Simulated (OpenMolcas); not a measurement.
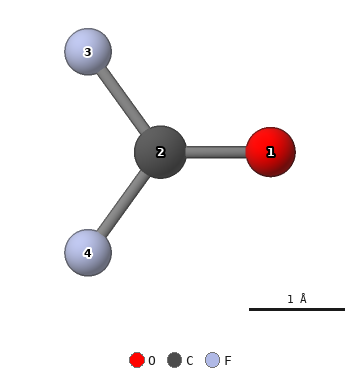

Fig. 1: The input geometry (ball-and-stick view, seen on its broad side; atoms are numbered from 1 in the order of the input). Bond lengths as drawn: C–F 1.31 Å and C–O 1.17 Å.

# Run report: CF₂O, single-point calculation (part 1 of 2)

- system: CF₂O, SMILES O=C(F)F
- method: CASPT2/ANO-XS-VDZP, DKH2 (OpenMolcas 26.06)

The geometry comes from this level: PBE0-D4/def2-TZVP.

**The input**
```
&GATEWAY
Coord
4
angstrom
O       -1.242660      -0.157400       0.153910
C       -0.091830      -0.011630       0.011370
F        0.845490      -0.826670       0.424670
F        0.488990       0.995700      -0.589960
Basis
ANO-XS-VDZP
Group
NoSym
RICD
&SEWARD
Relativistic
R02E00
&RASSCF
FileOrb
$CurrDir/step2.RasOrb
Spin
1
Nactel
2 0 0
Inactive
15
Ras2
2
OrbListing
Nothing
OrbAppear
Compact
&CASPT2
Imaginary
0.2
```

Hardware: 1 thread of Arm Neoverse V2, 24 GiB of memory available, shared host.

Launch command:
```bash
export MOLCAS_MEM=1860
pymolcas step3.inp > step3.log
```

**Log**
```
--- Start Module: gateway ---

                                              &GATEWAY

                       available to each process: 1.9 GB of memory, 1 thread

++    Symmetry information:
      ---------------------

                    Character Table for C1

                             E
                    a        1  x, y, xy, Rz, z, xz, Ry, yz, Rx, I
--

++    Basis set information:
      ----------------------

      Basis set label: O.ANO-XS...3S2P1D.

      Electronic valence basis set:
      ------------------
      Associated Effective Charge   8.000000 au
      Associated Actual Charge      8.000000 au
      Nuclear Model: Finite nucleus - Gaussian distribution
        Gaussian exponent, Xi/bohr**(-2):  5.86314E+08

      Shell  nPrim  nBasis  Cartesian Spherical Contaminant
         s       8       3        X
         p       4       2        X
         d       1       1                 X

      Basis set label: C.ANO-XS...3S2P1D.

      Electronic valence basis set:
      ------------------
      Associated Effective Charge   6.000000 au
      Associated Actual Charge      6.000000 au
      Nuclear Model: Finite nucleus - Gaussian distribution
        Gaussian exponent, Xi/bohr**(-2):  6.80775E+08

      Shell  nPrim  nBasis  Cartesian Spherical Contaminant
         s       8       3        X
         p       4       2        X
         d       1       1                 X

      Basis set label: F.ANO-XS...3S2P1D.

      Electronic valence basis set:
      ------------------
      Associated Effective Charge   9.000000 au
      Associated Actual Charge      9.000000 au
      Nuclear Model: Finite nucleus - Gaussian distribution
        Gaussian exponent, Xi/bohr**(-2):  5.35469E+08

      Shell  nPrim  nBasis  Cartesian Spherical Contaminant
         s       8       3        X
         p       4       2        X
         d       1       1                 X
--

++    Molecular structure info:
      -------------------------

                    ************************************************
                    **** Cartesian Coordinates / bohr, angstrom ****
                    ************************************************

     Center  Label                x              y              z                     x              y              z
        1      O1              -2.348287      -0.297443       0.290848             -1.242660      -0.157400       0.153910
        2      C2              -0.173534      -0.021978       0.021486             -0.091830      -0.011630       0.011370
        3      F3               1.597745      -1.562180       0.802510              0.845490      -0.826670       0.424670
        4      F4               0.924057       1.881600      -1.114863              0.488990       0.995700      -0.589960

                    ***************************************
                    *    InterNuclear Distances / bohr    *
                    ***************************************

               1 O1            2 C2            3 F3            4 F4
    1 O1       0.000000
    2 C2       2.208617        0.000000
    3 F3       4.175227        2.473792        0.000000
    4 F4       4.175223        2.473783        3.998724        0.000000

                    *******************************************
                    *    InterNuclear Distances / angstrom    *
                    *******************************************

               1 O1            2 C2            3 F3            4 F4
    1 O1       0.000000
    2 C2       1.168750        0.000000
    3 F3       2.209435        1.309074        0.000000
    4 F4       2.209433        1.309070        2.116034        0.000000

                    **************************************
                    *    Valence Bond Angles / degree    *
                    **************************************
                          Atom centers                 Phi
                      1 O1       2 C2       3 F3       126.08
                      1 O1       2 C2       4 F4       126.08
                      3 F3       2 C2       4 F4       107.84
--

            Nuclear Potential Energy            120.13642291 au

--- Stop Module: gateway /rc=_RC_ALL_IS_WELL_ ---

--- Start Module: seward ---

                                              &SEWARD

                       available to each process: 1.9 GB of memory, 1 thread

               SEWARD will generate:
                  Multipole Moment integrals up to order  2
                  Kinetic Energy integrals
                  Nuclear Attraction integrals (finite nuclei - Gaussian type)
                  One-Electron Hamiltonian integrals
                  Velocity integrals
                  Relativistic Douglas-Kroll-Hess integrals:
                    - Parametrization         : EXP
                    - DKH order of Hamiltonian: 2
                    - DKH order of Properties : 0
                         - multipole moment operators
                         - electric potential operators
                         - contact operators
                  Orbital angular momentum around (  0.1253   0.0159  -0.0155 )
                  Velocity quadrupole around (  0.1253   0.0159  -0.0155 )
                  RI decomposed two-electron repulsion integrals stored Cholesky style
                   - acCD auxiliary basis
                   - CD Threshold:   1.00E-04

                   Integrals are discarded if absolute value <: 1.00E-14
                   Integral cutoff threshold is set to       <: 1.00E-16

            Nuclear Potential Energy            120.13642291 au

      Basis set specifications :
      Symmetry species         a
      Basis functions           56

--- Stop Module: seward /rc=_RC_ALL_IS_WELL_ ---

--- Start Module: rasscf ---

                                              &RASSCF

                       available to each process: 1.9 GB of memory, 1 thread

      Header of the ONEINT file:
      --------------------------

      OrdInt status: non-squared

      Cartesian coordinates in angstrom:
      -----------------------------------------------------
      No.  Label        X            Y            Z
      -----------------------------------------------------
       1   O1        -1.24266000  -0.15740000   0.15391000
       2   C2        -0.09183000  -0.01163000   0.01137000
       3   F3         0.84549000  -0.82667000   0.42467000
       4   F4         0.48899000   0.99570000  -0.58996000
      -----------------------------------------------------
      Nuclear repulsion energy =  120.13642291

++    Wave function specifications:
      -----------------------------

      Number of closed shell electrons          30
      Number of electrons in active shells       2
      Max number of holes in RAS1 space          0
      Max nr of electrons in RAS3 space          0
      Number of inactive orbitals               15
      Number of active orbitals                  2
      Number of secondary orbitals              39
      Spin quantum number                      0.0
      State symmetry                             1
--

++    Orbital specifications:
      -----------------------

      Symmetry species                           1
                                                 a
      Frozen orbitals                            0
      Inactive orbitals                         15
      Active orbitals                            2
      RAS1 orbitals                              0
      RAS2 orbitals                              2
      RAS3 orbitals                              0
      Secondary orbitals                        39
      Deleted orbitals                           0
      Number of basis functions                 56
--

++    CI expansion specifications:
      ----------------------------

      Number of CSFs                             3
      Number of spin combinations                3
      Number of determinants                     4
      Number of root(s) required                 1
      Root chosen for geometry opt.              1
      CI root used                               1

      highest root included in the CI            1
      max. size of the explicit Hamiltonian      3
--

++    Optimization specifications:
      ----------------------------

      RASSCF algorithm: LK RI/DF
      Maximum number of macro iterations       200
      Maximum number of SX iterations          100
      Threshold for RASSCF energy            1.000E-08
      Threshold for max MO rotation          1.000E-01
      Threshold for max BLB element          1.000E-04
      Level shift parameter                  5.000E-01
      Make Quasi-Newton update
--

      The MO-coefficients are taken from the file:
      step2.RasOrb
      Title: RASSCF average (pseudo-natural) orbitals

      Total molecular charge    0.00

      ************************************************************************************************************************
      *                                            Wave function control section                                             *
      ************************************************************************************************************************

                                         RASSCF iterations: Energy and convergence statistics
                                         ----------------------------------------------------

          iter iter root      energy       change     param      element    value   shift minimum  type update hh:mm:ss
 Nr of preliminary CI iterations:   1
        1   1    4    1  -311.88014983    0.00E+00  -4.65E-06   15  27 1 -7.19E-06   0.00   0.00    SX    NO    0:00:00
        2   1    3    1  -311.88014983   -1.92E-10   4.48E-06    7  39 1 -2.55E-06   0.00   0.00    SX    NO    0:00:00
        3   1    3    1  -311.88014983    1.14E-13  -1.52E-06   15  19 1  3.10E-06   0.00   0.00    SX    NO    0:00:00
        4   1    3    1  -311.88014983   -1.98E-11   1.94E-06   15  27 1  1.59E-06   0.00   0.00    SX    NO    0:00:00
      Convergence after  4 iterations
        5   1    3    1  -311.88014983    1.48E-12   1.94E-06   15  27 1 -1.56E-06   0.00   0.00    SX    NO    0:00:00
```

Time and hardware: the OpenMolcas run behind this (4 atoms in its input) took 2.2 s on one thread of Arm Neoverse V2. The machine was shared with other jobs, which can slow a run.
